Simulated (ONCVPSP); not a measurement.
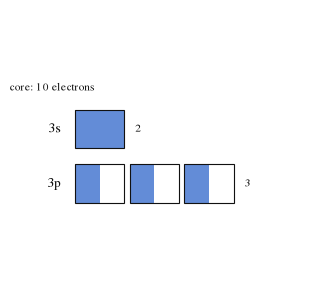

*The valence shells of the reference configuration: a box for each of the 2l + 1 orbitals, shaded by the share of the shell that is filled, with the electron count at the right.*

## Pseudopotential generation for P

Phosphorus (P, Z = 15), core [Ne], reference valence 3s2 3p3, valence charge 5. Level asked for: ONCV potential, LDA (Perdew-Wang 92), scalar-relativistic, made with ONCVPSP 4.0.1.

The input:
```
# ATOM AND REFERENCE CONFIGURATION
# atsym  z   nc   nv     iexc    psfile
  P 15.00    3    2  -001012      upf
#
#   n    l    f
    1    0    2.00
    2    0    2.00
    2    1    6.00
    3    0    2.00
    3    1    3.00
#
# PSEUDOPOTENTIAL AND OPTIMIZATION
# lmax
    2
#
#   l,   rc,      ep,       ncon, nbas, qcut
    0    1.15    0.00    4    7    5.70
    1    1.85    0.00    3    7    4.40
    2    1.65    0.15    3    6    6.80
#
# LOCAL POTENTIAL
# lloc, lpopt,  rc(5),   dvloc0
    4    5    0.85   -1.00
#
# VANDERBILT-KLEINMAN-BYLANDER PROJECTORs
# l, nproj, debl
    0    2    3.10
    1    2    3.80
    2    1    0.80
#
# MODEL CORE CHARGE
# icmod, fcfact, rcfact
    2    0.55    1.00
#
# LOG DERIVATIVE ANALYSIS
# epsh1, epsh2, depsh
   -2.00    5.00    0.02
#
# OUTPUT GRID
# rlmax, drl
    6.00    0.01
#
# TEST CONFIGURATIONS
# ncnf
    4
# nvcnf
#   n    l    f
    2
    3    0    2.00
    3    1    2.00
#
    2
    3    0    2.00
    3    1    1.00
#
    2
    3    0    2.00
    3    1    0.00
#
    2
    3    0    1.00
    3    1    0.00
#
```

Hardware: 1 CPU thread, shared host.

Command:
```bash
oncvpsp.x < P.dat > P.out
```

Log (extracts):
```
ONCVPSP  (Optimized Norm-Conservinng Vanderbilt PSeudopotential)
scalar-relativistic version 4.0.1

#   n    l    f        energy (Ha)
    1    0    2.00    -7.6293864E+01
    2    0    2.00    -6.3630301E+00
    2    1    6.00    -4.5759359E+00
    3    0    2.00    -5.1509877E-01
    3    1    3.00    -2.0567720E-01

Reference configufation results
  iterations    23
  all-electron total energy (Ha)   -3.40788524D+02

Begin loop to  construct optimized pseudo wave functions
and semi-local pseudopoentials for all angular momenta

   Wellstate for l =  0  n =  5
     eigenvalue =   2.5849
     asymptotic potential =   3.0849
     half-point radius =  3.2270

Calculating optimized projector #   1

 for l=   0

    Fraction of norm inside rc  0.128739
    Optimizing pswf for qcut=   5.71 a_B^-1,  ecut=  16.29 Ha

optimize: ERROR ps0norm > uunorm, code will stop
```

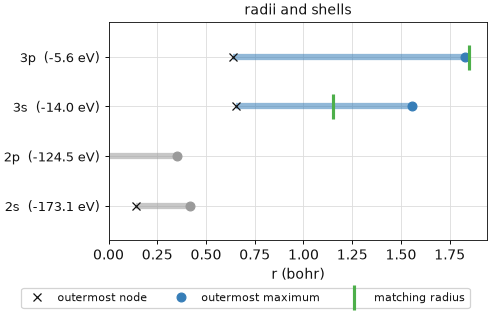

*Outer shells of the all-electron reference atom: each bar runs from the outermost node (or the nucleus) to the outermost maximum of u(r); the tick is the radius chosen for the pseudo-wave. Shells without a tick have no pseudo-wave of their own. Levels, nodes and maxima are from ld1.x, scalar-relativistic.*

- Radii against the shells: 3s: 1.15 bohr, between node and maximum; 3p: 1.85 bohr, outside the maximum.

Outcome:

- outcome: ended with an error

What went wrong:

The generator stopped with the message “optimize: ERROR ps0norm > uunorm, code will stop”. In words: the continuity conditions at rc already need more norm inside rc than the all-electron wave has, so norm conservation cannot be met. It was at work on the s channel when it stopped.

Time and hardware: the ONCVPSP run behind this lasted 0.27 s of wall time on one thread (processor not recorded).
